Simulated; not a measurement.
C3H11FN2Si

The calculation's input:

```
crystal:
  periodic: [false, false, false]
  atoms:
    - {symbol: C, position_ang: [0.516522, -0.057432, 2.993755]}
    - {symbol: C, position_ang: [-0.142153, -0.237772, 1.626305]}
    - {symbol: C, position_ang: [0.870280, -0.288735, 0.472789]}
    - {symbol: F, position_ang: [1.010277, 1.934792, -1.680566]}
    - {symbol: N, position_ang: [0.283455, -0.474980, -0.846499]}
    - {symbol: "N", position_ang: [-0.216062, 0.086426, -3.505849]}
    - {symbol: Si, position_ang: [-0.150183, 0.790110, -1.938811]}
    - {symbol: H, position_ang: [-0.231902, -0.024417, 3.810402]}
    - {symbol: H, position_ang: [1.100550, 0.885721, 3.037432]}
    - {symbol: H, position_ang: [1.218165, -0.888410, 3.217795]}
    - {symbol: H, position_ang: [-0.746909, -1.172548, 1.614945]}
    - {symbol: H, position_ang: [-0.860045, 0.588839, 1.430300]}
    - {symbol: H, position_ang: [1.611430, -1.097375, 0.675628]}
    - {symbol: H, position_ang: [1.454723, 0.655604, 0.452339]}
    - {symbol: H, position_ang: [-0.188112, -1.374344, -0.973094]}
    - {symbol: H, position_ang: [-1.440098, 1.537706, -1.770015]}
    - {symbol: H, position_ang: [-0.716228, 0.553468, -4.264618]}
    - {symbol: H, position_ang: [0.561684, -0.478471, -3.854132]}
basis:
  gaussian:
    orbitals: def2-SVPD
hamiltonian:
  xc: pbe0
output:
  forces: true
  orbitals: {seedname: orbitals}
```

Launched as:

```sh
dft run input.yaml --threads 4 --pin off --max-ram 7830MiB --events-out events.jsonl --progress --plain --runs-dir runs
```

Geometry: PBE-D3(BJ)/def2-SVP.

Computed with an electronic-structure code, isolated molecule in a Gaussian basis; Kohn-Sham density functional theory, functional PBE0.

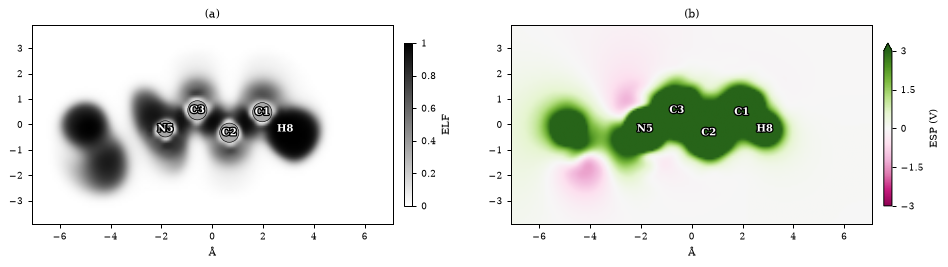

Figure 1. (a) ELF; (b) molecular electrostatic potential on the plane of atoms C1, C2 and C3. Grey discs cover the atomic cores in the ELF map.

> Interpret the plot.

Atoms in the plane: C, N and H.
C–N (1.46 Å): the ELF peaks at about 0.95 between the atoms: a shared electron pair.
C–C (1.53 Å): the ELF peaks at about 0.95 between the atoms (localised, covalent bonding).
C–H (1.11 Å): the ELF climbs to about 1 towards the hydrogen, as it does in any bond to H; an ordinary covalent bond to hydrogen.
The ELF also peaks beside N6 and N5, away from the bonds: lone-pair regions.
In this plane, outside the dense part of the molecule, the potential is most negative (−1.4 V) near N6, which lies off the plane.

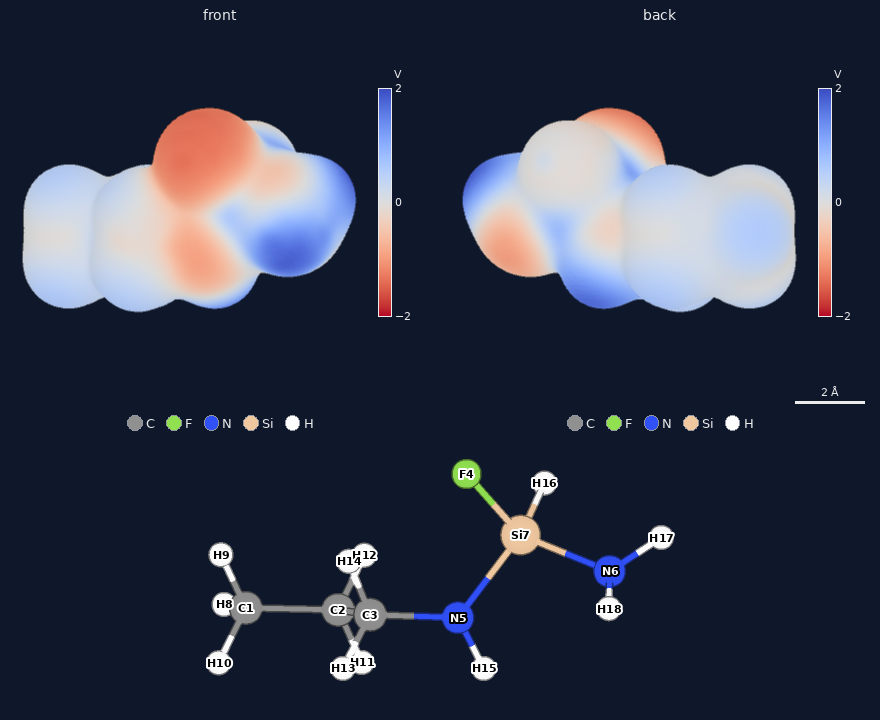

Figure 2. The electrostatic potential painted on the density surface at 0.002 e/bohr³, seen from the front and from behind; the colour scale runs from red (negative) to blue (positive). The bare structure is drawn below in the same view.

> Where is the surface potential most negative and most positive?

The most negative region (about −1.4 V) lies over F4, the most positive (about +1.8 V) over H17 and H18.

> How polar is the molecule by this calculation?

Its dipole moment is 2.01 D.

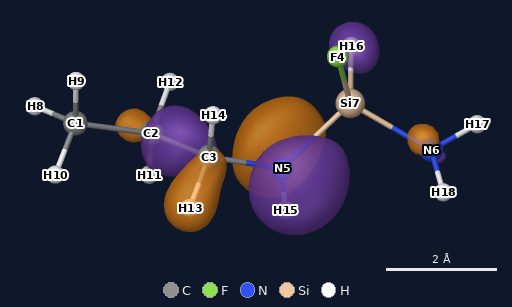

Figure 3. The HOMO at ±0.15 Å⁻³ᐟ² (orange and purple are the two phases), seen at a tilt.

> Describe this orbital and give its energy.

By Hirshfeld shares it lies mainly on N5 (about 55 %), C3 (about 10 %) and C2 (about 5 %). Its energy is −6.96 eV.

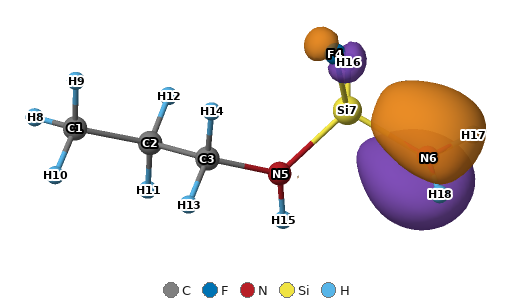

Figure 4. The HOMO−1 at ±0.15 Å⁻³ᐟ² (orange and purple are the two phases), seen at a tilt.

> Where does this orbital lie, and at what energy?

By Hirshfeld shares it lies mainly on N6 (about 70 %); largely a lone pair of N6. Its energy is −8.03 eV.

Time and hardware: the run behind this (18 atoms in its input) took 7.2 s on 4 threads of Arm Neoverse V1. The host was shared, so the time is rough. The program was a development build.
